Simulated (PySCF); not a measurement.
**Single-point calculation of CH₃BO**

The run: single-point calculation of CH₃BO (Borane carbonyl), multiplicity 3, SMILES [BH3-]C#[O+]. Method and program: SVWN5/def2-TZVP, UKS (PySCF 2.14.0).

The geometry is that of the parent species in another charge or spin state. The geometry comes from this level: PBE0-D4/def2-TZVP.

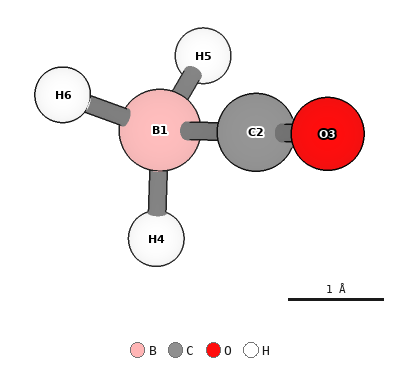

**Figure 1.** The input geometry (ball-and-stick view, seen at a tilt; atoms are numbered from 1 in the order of the input). Bond lengths as drawn: B–C 1.51 Å, B–H 1.21 Å and C–O 1.13 Å.

### The input (run.py)
```python
from pyscf import gto, dft

system = gto.M(
    atom='''
B   -0.275160   0.419730  -0.199910
C    0.494180  -0.755680   0.359250
O    1.068320  -1.631140   0.776320
H   -1.437140   0.121710  -0.050320
H    0.069540   0.485120  -1.356800
H    0.080260   1.360240   0.471460
''',
    spin=2,
    basis='def2-tzvp',
    charge=0,
    max_memory=1860,
    verbose=3,
)

calc0 = dft.UKS(system, xc='svwn')
calc0.conv_tol = 1e-10
calc0.grids.level = 5
calc0.kernel()
if not calc0.converged:
    calc0 = calc0.newton().run(calc0.mo_coeff, calc0.mo_occ)

e_final = calc0.e_tot
print('E(%s) = %.9f' % ('SVWN5', e_final))
```

Machine: 1 thread of Arm Neoverse V2, 24 GiB of memory available, shared host.

Launch command:
```bash
OMP_NUM_THREADS=1 python run.py
```

### Output
```
WARN: HOMO -0.106044421152605 >= LUMO -0.380687053592176

WARN: HOMO 0.00354782504494213 >= LUMO -0.216115824453189

WARN: HOMO -0.0778902064726649 >= LUMO -0.27869367872249

WARN: HOMO -0.0695686375711176 >= LUMO -0.312004382326045

WARN: HOMO -0.0693726013046371 >= LUMO -0.318597327929789

WARN: HOMO -0.069793116144344 >= LUMO -0.31350526641163

WARN: HOMO -0.0719984825771754 >= LUMO -0.315664448762975

WARN: HOMO -0.0699936552137396 >= LUMO -0.318704629426529

WARN: HOMO -0.0712768104061735 >= LUMO -0.317711471590873

WARN: HOMO -0.0745875685025962 >= LUMO -0.317570593715138

WARN: HOMO -0.0750650256570652 >= LUMO -0.317309311278293

WARN: HOMO -0.0758640226302561 >= LUMO -0.318296220026374

WARN: HOMO -0.075942940703056 >= LUMO -0.318181445936887

WARN: HOMO -0.076118439098531 >= LUMO -0.318117188746761

WARN: HOMO -0.0761505983497418 >= LUMO -0.318162009793372

WARN: HOMO -0.07613153660179 >= LUMO -0.318165008470202

WARN: HOMO -0.0762638679587664 >= LUMO -0.318019758382806

WARN: HOMO -0.0762245554111015 >= LUMO -0.317999102350778

WARN: HOMO -0.0762616176243457 >= LUMO -0.318010972139331

WARN: HOMO -0.0762841847630059 >= LUMO -0.317974685028381

WARN: HOMO -0.0762544308481421 >= LUMO -0.31796916867976

WARN: HOMO -0.0762479151310337 >= LUMO -0.318003321793564

WARN: HOMO -0.0762337730686598 >= LUMO -0.317968652167817

WARN: HOMO -0.0762339710400011 >= LUMO -0.317982459077119

WARN: HOMO -0.0762349072578067 >= LUMO -0.317983489134814

WARN: HOMO -0.0762342776298448 >= LUMO -0.317983921407132

WARN: HOMO -0.0762336667915513 >= LUMO -0.317983649119219

WARN: HOMO -0.0762338372757514 >= LUMO -0.317983650572447

WARN: HOMO -0.0762336725866095 >= LUMO -0.317983375763005

converged SCF energy = -138.601384654561  <S^2> = 2.0028121  2S+1 = 3.0018741
E(SVWN5) = -138.601384655
```

### Results in brief

```json
{"quantity": "outcome", "value": "converged"}
{"quantity": "total energy", "value": "−138.601385 hartree"}
{"quantity": "basis functions", "value": "111"}
{"quantity": "⟨S²⟩", "value": "2.003"}
{"quantity": "dipole moment", "value": "1.58 D"}
{"quantity": "wall time", "value": "44 s"}
{"quantity": "peak memory", "value": "0.39 GiB"}
```
